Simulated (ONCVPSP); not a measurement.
**An ONCV potential for manganese, from input to tests**

Do these settings give a usable potential? It is generated, then checked for transferability, scattering, ghosts and hardness.

Method: ONCVPSP 4.0.1, PBEsol, scalar-relativistic.

## Step 1: Starting point

Typed settings, in words:

* element: manganese (Mn, Z = 25)
* type: optimised norm-conserving Vanderbilt (ONCV)
* frozen core: [Ne]
* valence charge: 15
* reference configuration: 3s2 3p6 3d5 4s2
* partial waves: 3s+4s: rc 1.55 bohr, ncon 4, nbas 8, qcut 9.4 1/bohr, 3 projectors, debl 3.9 Ha; 3p: rc 0.95 bohr, ncon 3, nbas 6, qcut 7.2 1/bohr, 2 projectors, debl 3.1 Ha; 3d: rc 0.95 bohr, ncon 4, nbas 9, qcut 10.8 1/bohr, 2 projectors, debl 0.3 Ha
* local potential: polynomial inside 0.75 bohr (lpopt 2, dvloc0 3 Ha)
* core correction: Teter function, fcfact 4.75, rcfact 1.4

An earlier all-electron run gives the scale for the radii.

All-electron outer shells of the reference configuration (PBEsol, scalar-relativistic, ld1.x):

```tsv
shell	level (eV)	outermost node (bohr)	outermost maximum (bohr)
2p	-629.76	–	0.19
3s	-85.64	0.34	0.74
3p	-54.48	0.31	0.75
3d	-6.79	–	0.76
4s	-5.12	1.05	2.51
4p	-1.35	1.16	3.38
```

## Step 2: Generation

The input, Mn.dat:

```
# ATOM AND REFERENCE CONFIGURATION
# atsym  z   nc   nv     iexc    psfile
  Mn 25.00    3    4  -116133      upf
#
#   n    l    f
    1    0    2.00
    2    0    2.00
    2    1    6.00
    3    0    2.00
    3    1    6.00
    3    2    5.00
    4    0    2.00
#
# PSEUDOPOTENTIAL AND OPTIMIZATION
# lmax
    2
#
#   l,   rc,      ep,       ncon, nbas, qcut
    0    1.55    0.00    4    8    9.40
    1    0.95    0.00    3    6    7.20
    2    0.95    0.00    4    9   10.80
#
# LOCAL POTENTIAL
# lloc, lpopt,  rc(5),   dvloc0
    4    2    0.75    3.00
#
# VANDERBILT-KLEINMAN-BYLANDER PROJECTORs
# l, nproj, debl
    0    3    3.90
    1    2    3.10
    2    2    0.30
#
# MODEL CORE CHARGE
# icmod, fcfact, rcfact
    3    4.75    1.40
#
# LOG DERIVATIVE ANALYSIS
# epsh1, epsh2, depsh
   -5.00    5.00    0.04
#
# OUTPUT GRID
# rlmax, drl
    6.00    0.01
#
# TEST CONFIGURATIONS
# ncnf
    4
# nvcnf
#   n    l    f
    4
    3    0    2.00
    3    1    6.00
    3    2    5.00
    4    0    1.00
#
    4
    3    0    2.00
    3    1    6.00
    3    2    5.00
    4    0    0.00
#
    4
    3    0    2.00
    3    1    6.00
    3    2    4.00
    4    0    0.00
#
    4
    3    0    2.00
    3    1    6.00
    3    2    3.00
    4    0    0.00
#
```

Started as:

```sh
$ oncvpsp.x < Mn.dat > Mn.out
```

The output, Mn.out (without the consistency checks and plot data):

```text
ONCVPSP  (Optimized Norm-Conservinng Vanderbilt PSeudopotential)
scalar-relativistic version 4.0.1

#   n    l    f        energy (Ha)
    1    0    2.00    -2.3602738E+02
    2    0    2.00    -2.7308692E+01
    2    1    6.00    -2.3143214E+01
    3    0    2.00    -3.1473679E+00
    3    1    6.00    -2.0021958E+00
    3    2    5.00    -2.4968332E-01
    4    0    2.00    -1.8833920E-01

Reference configufation results
  iterations    29
  all-electron total energy (Ha)   -1.15716478D+03

Begin loop to  construct optimized pseudo wave functions
and semi-local pseudopoentials for all angular momenta

   Wellstate for l =  0  n =  6
     eigenvalue =   3.7117
     asymptotic potential =   4.2117
     half-point radius =  3.1516

Calculating optimized projector #   1

 for l=   0

    Fraction of norm inside rc  0.968223
    Optimizing pswf for qcut=   9.40 a_B^-1,  ecut=  44.20 Ha
    Residual kinetic energy error=  2.93D-08 Ha

    Energy error per electron        Cutoff
         Ha          eV             Ha
         0.01000     0.27211       12.98
         0.00100     0.02721       23.90
         0.00010     0.00272       30.05
         0.00001     0.00027       34.94

Calculating optimized projector #   2

 for l=   0

    Fraction of norm inside rc  0.057932
    Optimizing pswf for qcut=   9.40 a_B^-1,  ecut=  44.20 Ha
    Residual kinetic energy error=  5.54D-08 Ha

    Energy error per electron        Cutoff
         Ha          eV             Ha
         0.01000     0.27211        6.32
         0.00100     0.02721       20.24
         0.00010     0.00272       28.50
         0.00001     0.00027       34.57

Calculating optimized projector #   3

 for l=   0

    Fraction of norm inside rc  0.103862
    Optimizing pswf for qcut=   9.40 a_B^-1,  ecut=  44.20 Ha
    Residual kinetic energy error=  1.52D-06 Ha

    Energy error per electron        Cutoff
         Ha          eV             Ha
         0.01000     0.27211       18.20
         0.00100     0.02721       28.67
         0.00010     0.00272       35.44
         0.00001     0.00027       40.67

   Wellstate for l =  1  n =  5
     eigenvalue =   1.0978
     asymptotic potential =   1.5978
     half-point radius =  4.1380

Calculating optimized projector #   1

 for l=   1

    Fraction of norm inside rc  0.609918
    Optimizing pswf for qcut=   7.19 a_B^-1,  ecut=  25.87 Ha
    Residual kinetic energy error=  1.99D-03 Ha

    Energy error per electron        Cutoff
         Ha          eV             Ha
         0.01000     0.27211       21.92
         0.00100     0.02721       27.72
         0.00010     0.00272       53.02
         0.00001     0.00027      101.28

Calculating optimized projector #   2

 for l=   1

    Fraction of norm inside rc  0.036655
    Optimizing pswf for qcut=   7.19 a_B^-1,  ecut=  25.87 Ha
    Residual kinetic energy error=  4.86D-04 Ha

    Energy error per electron        Cutoff
         Ha          eV             Ha
         0.01000     0.27211       17.45
         0.00100     0.02721       24.01
         0.00010     0.00272       31.24
         0.00001     0.00027       79.36

   Wellstate for l =  2  n =  4
     eigenvalue =   0.0503
     asymptotic potential =   0.5503
     half-point radius = 30.0005

Calculating optimized projector #   1

 for l=   2

    Fraction of norm inside rc  0.435341
    Optimizing pswf for qcut=  10.79 a_B^-1,  ecut=  58.21 Ha
    Residual kinetic energy error=  6.35D-03 Ha

    Energy error per electron        Cutoff
         Ha          eV             Ha
         0.01000     0.27211       55.36
         0.00100     0.02721      212.58
         0.00010     0.00272      340.30
         0.00001     0.00027      442.42

Calculating optimized projector #   2

 for l=   2

    Fraction of norm inside rc  0.004307
    Optimizing pswf for qcut=  10.79 a_B^-1,  ecut=  58.21 Ha
    Residual kinetic energy error=  6.48D-05 Ha

    Energy error per electron        Cutoff
         Ha          eV             Ha
         0.01000     0.27211       21.92
         0.00100     0.02721       41.61
         0.00010     0.00272       55.94
         0.00001     0.00027      139.81

Construct Vanderbilt / Kleinmman-Bylander projectors

B matrix Hermiticity error, ll=   0
   1   2    2.5006E-04
   1   3    6.8685E-04
   2   3   -1.4561E-04

  Orthonormal projector coefficients  1.1976E+01  3.8487E+00  3.9059E-01

B matrix Hermiticity error, ll=   1
   1   2   -3.0592E-04

  Orthonormal projector coefficients  3.2357E+00  1.0320E+00

B matrix Hermiticity error, ll=   2
   1   2    5.7247E-06

  Orthonormal projector coefficients -1.7950E+02 -8.7341E+00

Model core correction analysis
  based on d2Exc/dn_idn_j

d2excae - all-electron derivatives

   -4.192311D-02   -3.886650D-02   -2.761807D-02   -2.041362D-03
   -3.886677D-02   -3.716145D-02   -2.734436D-02   -2.506734D-03
   -2.761858D-02   -2.734464D-02   -2.505313D-02   -7.852560D-03
   -2.041309D-03   -2.506576D-03   -7.850430D-03   -3.123037D-02

d2excps - pseudofunction derivatives with no core correction

   -4.894124D-02   -4.064525D-02   -3.038363D-02   -2.636484D-03
   -4.064603D-02   -3.917378D-02   -3.049883D-02   -2.598996D-03
   -3.038404D-02   -3.049910D-02   -2.709022D-02   -7.973410D-03
   -2.636894D-03   -2.598837D-03   -7.971286D-03   -3.127074D-02

rms 2nd derivative error    2.496713E-03

rmatch, rhocmatch    0.4336   37.2459

Teter function model core charge with specified parameters

d2excps - pseudofunction derivatives with core correction

   -3.845199D-02   -3.666607D-02   -2.796761D-02   -1.919673D-03
   -3.666599D-02   -3.684727D-02   -2.885017D-02   -2.329398D-03
   -2.796782D-02   -2.885043D-02   -2.585543D-02   -7.813619D-03
   -1.919589D-03   -2.329227D-03   -7.811490D-03   -3.122222D-02

rms 2nd derivative error    1.307457E-03

Pseudoatom total energy -104.335657

Diagnostic tests using Vanderbilt-Kleinman-Bylander pseudopotentials
  1 or more projectors used as specified by nproj input data

   l    rcore       rmatch      e in        delta e   norm test  slope test

   0   1.5503498   1.5974218  -3.1473679   0.0000038   1.0001769   1.0001595
   0   1.5503498   1.5974218  -0.1883392   0.0000029   1.0000297   1.0000221
   0   1.5503498   1.5974218   3.7116608   0.0000625   1.0003123   1.0003123

   1   0.9549778   0.9839730  -2.0021958  -0.0000052   1.0001572   1.0002349
   1   0.9549778   0.9839730   1.0978043   0.0000348   1.0004136   1.0004136

   2   0.9549778   0.9839730  -0.2496833   0.0000188   1.0001054   1.0000881
   2   0.9549778   0.9839730   0.0503167   0.0000115   1.0002246   1.0002246

 Testing for bound ghosts
   n   l    E NL Schr. Eq   E Basis Diag.   E Cutoff

   1   0       -3.147364       -3.147357    146.01
   2   0       -0.188336       -0.113706    146.01

   2   1       -2.002201       -1.998821    168.87

   3   2       -0.249665       -0.201296    485.06

 Testing for highly-localized positive-energy ghosts
       l    <radius>/rc     E Basis Diag.   E Cutoff

       2        0.458205      165.514292    485.06  WARNING - GHOST(+)

       2        0.827839      242.462598    485.06  WARNING - GHOST(+)

Test configuration 0

   n   l     f        eae           eps        diff
   1   0  2.0000 -236.02738122
   2   0  2.0000  -27.30869210
   2   1  6.0000  -23.14321383
   3   0  2.0000   -3.14736793   -3.14736409    3.84D-06
   3   1  6.0000   -2.00219575   -2.00220094   -5.18D-06
   3   2  5.0000   -0.24968332   -0.24966454    1.88D-05
   4   0  2.0000   -0.18833920   -0.18833632    2.88D-06

    Total energies and differences
      AE_ref= -1.15716478D+03  AE_tst= -1.15716478D+03  dif=  0.00D+00
      PS_ref= -1.04335657D+02  PS_tst= -1.04335657D+02  dif=  1.42D-14
      PSP excitation error= -1.42D-14

Test configuration 1

   n   l     f        eae           eps        diff
   1   0  2.0000 -236.33228963
   2   0  2.0000  -27.60675663
   2   1  6.0000  -23.44185977
   3   0  2.0000   -3.44982443   -3.44979938    2.50D-05
   3   1  6.0000   -2.30512070   -2.30508782    3.29D-05
   3   2  5.0000   -0.54883277   -0.54891225   -7.95D-05
   4   0  1.0000   -0.43651714   -0.43649007    2.71D-05

    Total energies and differences
      AE_ref= -1.15716478D+03  AE_tst= -1.15685488D+03  dif=  3.10D-01
      PS_ref= -1.04335657D+02  PS_tst= -1.04025739D+02  dif=  3.10D-01
      PSP excitation error= -1.57D-05

Test configuration 2

   n   l     f        eae           eps        diff
   1   0  2.0000 -236.68849547
   2   0  2.0000  -27.95261735
   2   1  6.0000  -23.78859054
   3   0  2.0000   -3.80054274   -3.80066678   -1.24D-04
   3   1  6.0000   -2.65597507   -2.65595432    2.08D-05
   3   2  5.0000   -0.89231028   -0.89258452   -2.74D-04

    Total energies and differences
      AE_ref= -1.15716478D+03  AE_tst= -1.15628482D+03  dif=  8.80D-01
      PS_ref= -1.04335657D+02  PS_tst= -1.03455677D+02  dif=  8.80D-01
      PSP excitation error= -1.95D-05

Test configuration 3

   n   l     f        eae           eps        diff
   1   0  2.0000 -237.38077616
   2   0  2.0000  -28.66941917
   2   1  6.0000  -24.50321923
   3   0  2.0000   -4.46683287   -4.46967715   -2.84D-03
   3   1  6.0000   -3.31251177   -3.31294829   -4.37D-04
   3   2  4.0000   -1.51270486   -1.51231565    3.89D-04

    Total energies and differences
      AE_ref= -1.15716478D+03  AE_tst= -1.15509120D+03  dif=  2.07D+00
      PS_ref= -1.04335657D+02  PS_tst= -1.02261972D+02  dif=  2.07D+00
      PSP excitation error= -1.04D-04

Test configuration 4

   n   l     f        eae           eps        diff
   1   0  2.0000 -238.19672477
   2   0  2.0000  -29.51726382
   2   1  6.0000  -25.34868094
   3   0  2.0000   -5.22673895   -5.23353915   -6.80D-03
   3   1  6.0000   -4.06053360   -4.06035904    1.75D-04
   3   2  3.0000   -2.23015600   -2.22693968    3.22D-03

    Total energies and differences
      AE_ref= -1.15716478D+03  AE_tst= -1.15322723D+03  dif=  3.94D+00
      PS_ref= -1.04335657D+02  PS_tst= -1.00399518D+02  dif=  3.94D+00
      PSP excitation error=  1.41D-03
```

Run time: 5.3 s. Hardware: 1 thread, shared host.

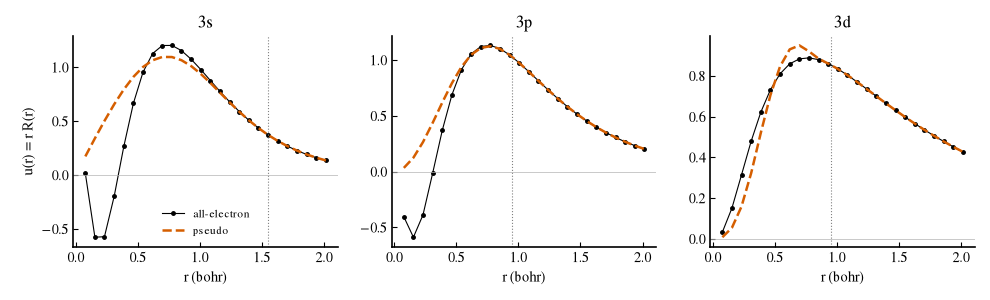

All-electron and pseudo partial waves (3s, 3p, 3d), with the matching radii dotted. The curves join 26 sampled radii, too few to resolve the innermost nodes.

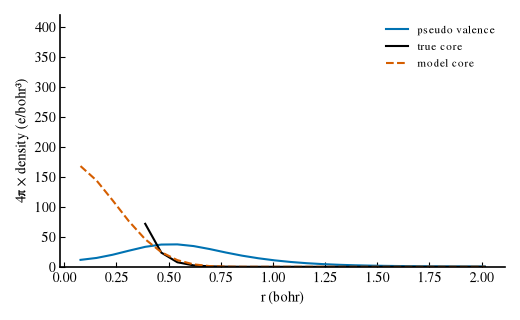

Valence density, true core and model core. The true core is left out near the nucleus, where the program caps it.

## Step 3: Transferability, from the output's test configurations

Excitation and ionisation energies from 3s2 3p6 3d5 4s2, with the error of the potential.

```tsv
valence configuration	charge	ΔE all-electron (eV)	error AE − PS (meV)
3s2 3p6 3d5 4s1	+1	8.433	-0.4
3s2 3p6 3d5 4s0	+2	23.945	-0.5
3s2 3p6 3d4 4s0	+3	56.425	-2.8
3s2 3p6 3d3 4s0	+4	107.146	+38
```

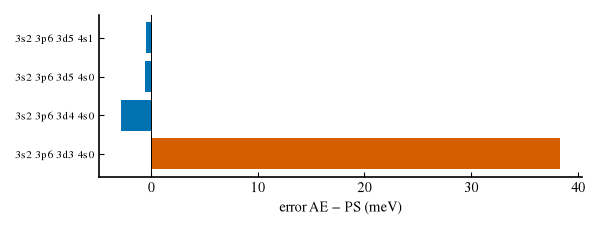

Error of the potential in each test configuration.

## Step 4: Scattering by logarithmic derivatives

Taken from the files of the generation run. The phase is arctan(r·R′/R) of the radial function R, unwrapped, with energies in Ha. A pole is an energy at which the radial function vanishes at the test radius. The pseudo phase is shifted by a multiple of π to meet the all-electron one at the reference energy. Levels narrower than the energy grid can be missing from the poles. The last column is the largest difference on the grid between −0.5 and +0.5 Ha.

```tsv
channel	radius (bohr)	reference (Ha)	poles AE	poles PS	window around the reference with phases within 0.05 rad (Ha)	largest difference near zero (rad)
s	1.57	-0.19	-2.85	-2.85	the whole range	0.000
p	0.97	-2.00	2.41	2.41	the whole range	0.000
d	0.97	-0.25	3.25	3.25	the whole range	0.000
```

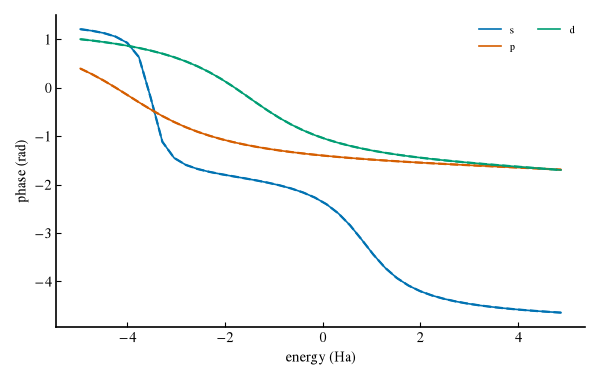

Phases by channel: all-electron solid, pseudo dashed.

## Step 5: Convergence and ghost test

Read off the output, the cutoffs (Ha) at which the residual kinetic energy of the hardest occupied pseudo-wave falls to 1 and 0.1 mHa per electron: 213 Ha and 340 Ha.

The program's own ghost test: no bound ghost flagged; GHOST(+) flagged for d at 4503.9 eV, d at 6597.7 eV.

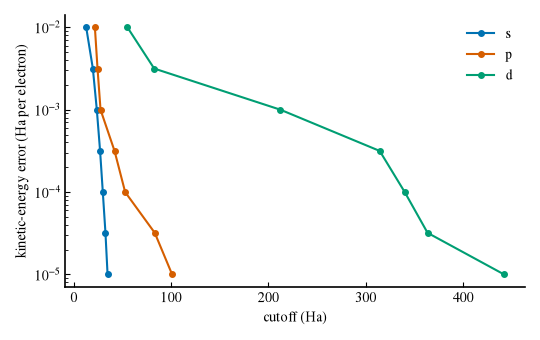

Convergence profile of the first projector's wave in each channel.

## Step 6: Results

```
                                                quantity                         value
  cutoffs for 1 and 0.1 mHa per electron, occupied waves             213 Ha and 340 Ha
                                            bound ghosts                    none found
                                          GHOST(+) flags    d at 4504 eV, d at 6598 eV
                            largest test error (AE − PS)  +38 meV, for 3s2 3p6 3d3 4s0
largest phase difference near zero energy, channels read                     0.000 rad
 rms error of d²Exc/dn², without and with the model core             2.50 and 1.31 mHa
```

The worst unpolarised test, 3s2 3p6 3d3 4s0, is off by 38 meV on 107.1 eV; by total energies transferability rates as fair. That test lies far up in energy; among those under 40 eV, nearer to bonding, the largest error is 0.5 meV. By its cutoff, 213 Ha for the looser tolerance, it is very hard. At the looser tolerance the 3d wave is the slowest; 3p needs 28 Ha. The program's ghost test flags no bound state. Near zero energy the phases of the channels with partial waves agree within 0.001 rad. The program also flags highly localised states, GHOST(+) (d). All of this concerns the isolated atom, not yet a solid.
